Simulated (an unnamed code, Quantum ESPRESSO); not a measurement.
# 2H-MoSSe, 1 layer against a metal electrode: the electrode's level over the Fermi level at a withheld member of a series

How the rows were computed: Quantum ESPRESSO 7.5, PBE, GBRV ultrasoft. The slab is relaxed neutral under PBE-D3(BJ), then held. ESM with bc3: vacuum below and a metal electrode about 6 Å above the top atoms. Fermi-Dirac smearing of 0.004 Ry and a dense mesh. Charges are set per cell from the starting area. The series steps the charge of the slab (positive: electrons removed).

| charge of the slab | electrode's level over the Fermi level (eV) |
| --- | --- |
| 1 ×10¹³ e/cm² | 6.843 |
| 2 ×10¹³ e/cm² | 7.811 |
| 4.5 ×10¹³ e/cm² | 10.188 |
| 6 ×10¹³ e/cm² | 11.608 |
| 7 ×10¹³ e/cm² | 12.556 |
| 8 ×10¹³ e/cm² | 13.504 |

One more run was made and is withheld. What is the electrode's level over the Fermi level at 3 ×10¹³ e/cm²?

By hand: The rows at 2 ×10¹³ e/cm² and 4.5 ×10¹³ e/cm² give a slope of (10.188 − (7.811))/(4.5 − (2)) = 0.9508, so a straight line gives 8.762 eV. A parabola through these and the row at 1 ×10¹³ e/cm² gives 8.769 eV.

**Check.** 8.766 eV. The line misses by −0.004 and the parabola by +0.003 eV. Both misses are under 5 % of the step from the nearer row.

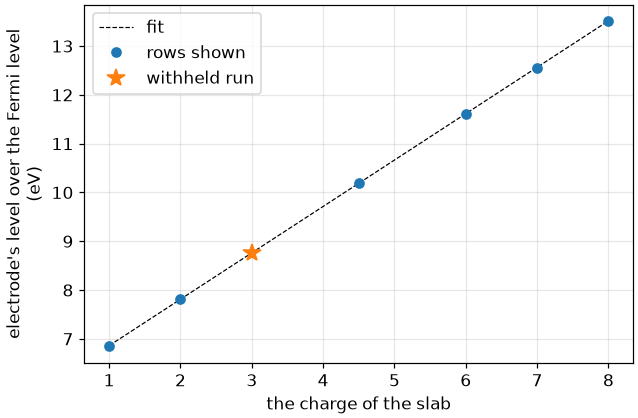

The rows shown, the fit and the withheld run.

**Limits.** Vacuum fills the gap; ions don't answer the charge; added electrons can spill towards the electrode at the most negative charges. Charges count on the starting cell, which the relaxation changed by some per cent. Members without a usable value, or on the other side of zero field or charge, are not listed.

Measured cost of this study's runs, whether or not they are used above (Quantum ESPRESSO's pw.x, SCF, PBE, MoSeS, 3 atoms, k-mesh 24×24×1, cutoff 40 Ry): 10 runs, 48 to 62 s each, on 4 MPI ranks of Arm Neoverse V2, shared host.
